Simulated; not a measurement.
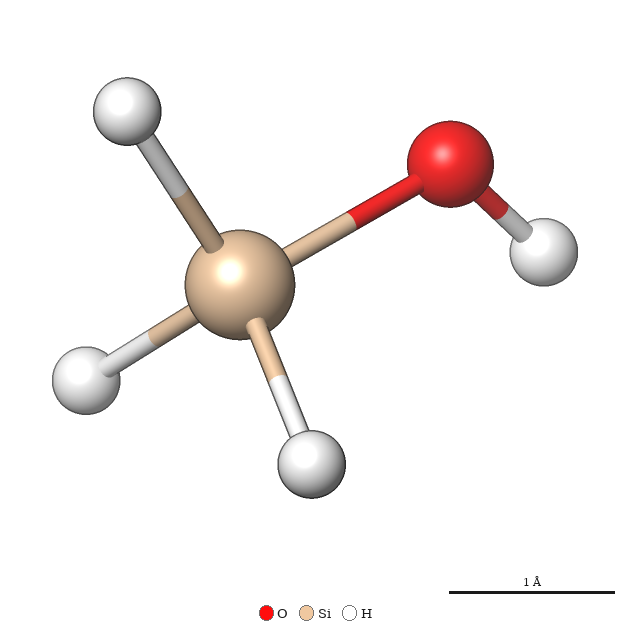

Ball-and-stick drawing of a structure.

What does the picture show?

Formula H₄OSi. Its SMILES string is `O[SiH3]`. It has no ring. Among its groups: Si–H bond, Si–O bond. This geometry has Cs symmetry. Coordination: 1 O bent; 1 Si tetrahedral.

The parts below concern this one geometry. Atoms keep their numbers from picture to picture. The geometry was computed by an optimisation with PBE0-D4/def2-TZVP.

Shape

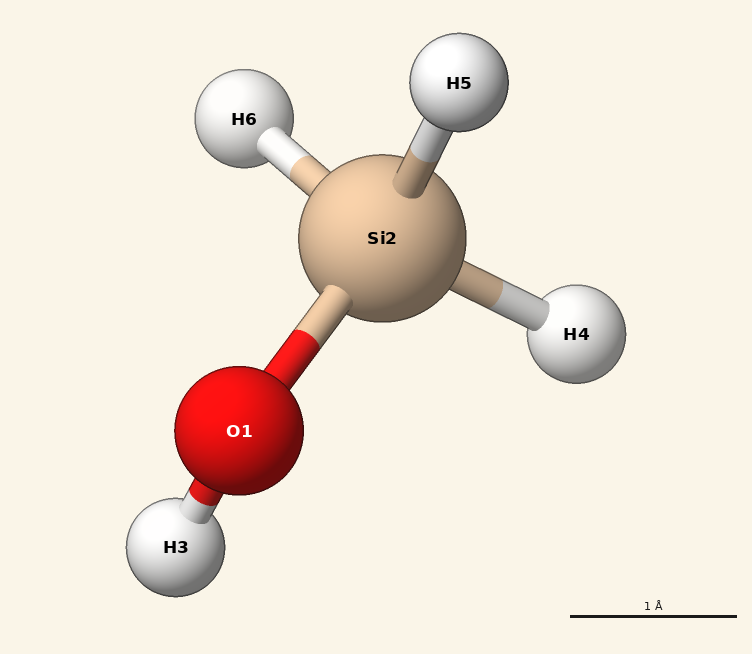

Atoms carry their numbers in the input.

Which atoms are bonded, and how long are the bonds?

```
  bond  length (Å)   order
O1–Si2       1.648  single
 O1–H3       0.958  single
Si2–H4       1.489  single
Si2–H5       1.481  single
Si2–H6       1.489  single
```

Dipole moment

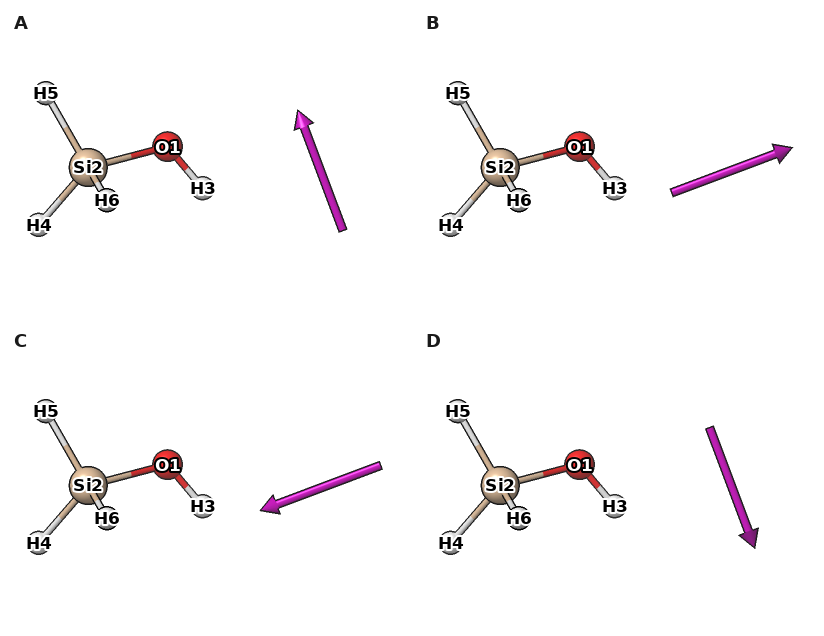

The same molecule four times, each with an arrow. Properties computed with RKS B3LYP-D4/def2-TZVPP.

**Which arrow points along the dipole moment, from the negative to the positive end?**

D. The dipole moment is 1.31 D; it points from the side of H5 to the side of H3 (the outermost atoms at the two ends).

Charges

The questions are on Mulliken charges. Method: RKS PBE0-D4/def2-TZVP.

**Which atom carries the highest charge (most positive or least negative)?**

Si2 (0.33 e).

**And the lowest?**

O1 (−0.53 e).

List the Mulliken charges.

```json
{"atom": "O1", "value (e)": "−0.53"}
{"atom": "Si2", "value (e)": "0.33"}
{"atom": "H3", "value (e)": "0.32"}
{"atom": "H4", "value (e)": "−0.05"}
{"atom": "H5", "value (e)": "−0.03"}
{"atom": "H6", "value (e)": "−0.05"}
```

Vibrations

Harmonic vibrations computed with RKS PBE0-D4/def2-TZVP at a stationary point of the same level.

**How many vibrational modes are there, and where do they lie?**

12 modes: 197, 680, 719, 848, 908, 947, 967, 993, 2208, 2212, 2259, 3931 cm⁻¹.

Mulliken values depend strongly on the basis set and can even reverse the polarity of a bond.

Wall-clock times with 6 atoms in the input: B3LYP-D4/def2-TZVPP single point, 1.2 s; PBE0-D4/def2-TZVP relaxation, 6 s; PBE0-D4/def2-TZVP vibrational analysis, 22 s. They ran on 2 threads (processor not recorded). Each time covers all that its run computed. The program was a development build.
